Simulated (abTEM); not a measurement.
# AlN seen along [001] in a scanning transmission electron microscope

AlN (space group P6₃mc, No. 186); a = 3.121 Å and c = 5.002 Å. Multislice simulation (abTEM) with 200 keV electrons focused to a probe of 25 mrad half-angle, through 30 Å of crystal along [001], with the atoms at rest. The potential is that of free atoms plus the change by bonding from a PBE density from GPAW (a 550 eV cutoff and 7 × 7 × 4 k-points). The annular bright-field detector collects from 12 to 25 mrad. Columns that are equal by symmetry are averaged.

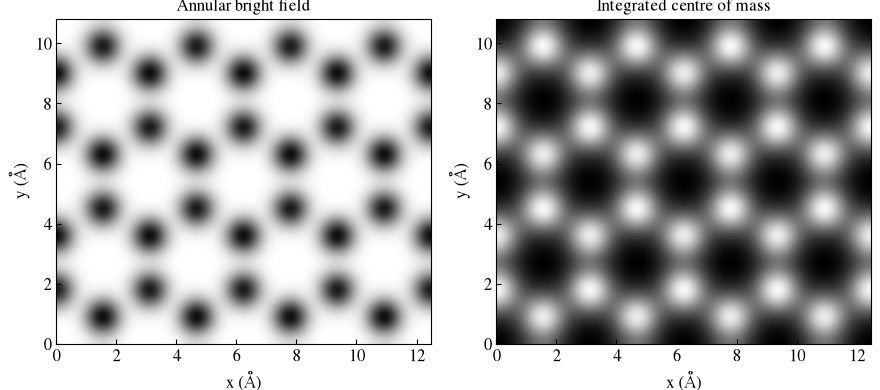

In the annular bright field atoms are dark: the Al/N column lies about 14 % under the open gap. The integrated centre-of-mass signal is built from the deflection of the beam and is bright on the atoms.

Measured cost: 9.2 s on 1 thread of AMD EPYC 9R14 (Zen 4), shared host (abTEM, STEM image, AlN).
